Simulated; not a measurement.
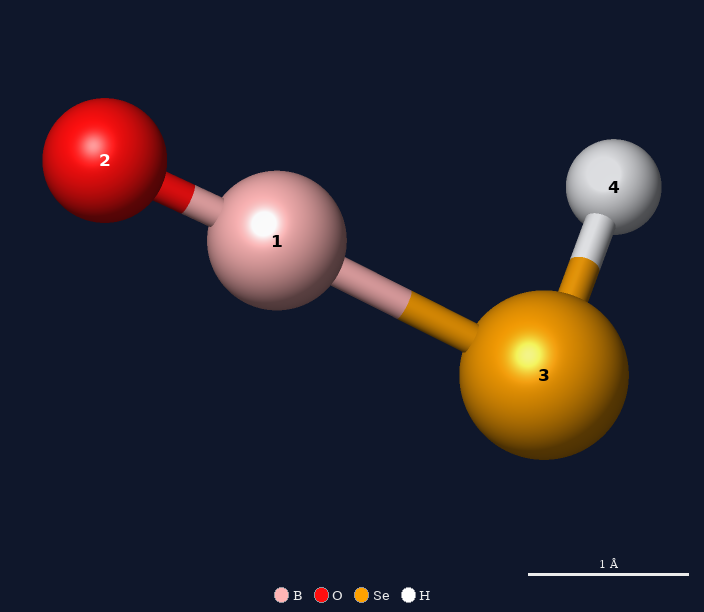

Orthographic view with a scale bar. The geometry was computed by an optimisation with PBE-D4/def2-SVP. No frequency run is at hand to confirm it as a minimum.

Reconstruct the coordinates (Å) as seen: x to the right, y up, z towards the viewer, origin at the mean of the atomic positions.

```xyz
4
BHOSe
B   -0.68   0.00   0.32
O   -1.76   0.50   0.58
Se   1.00  -0.84  -0.05
H    1.44   0.34  -0.85
```

Cost: the run behind this (4 atoms in its input) needed 15 s of wall time on 2 threads of Arm Neoverse V1. The host was shared, and the program was a development build.
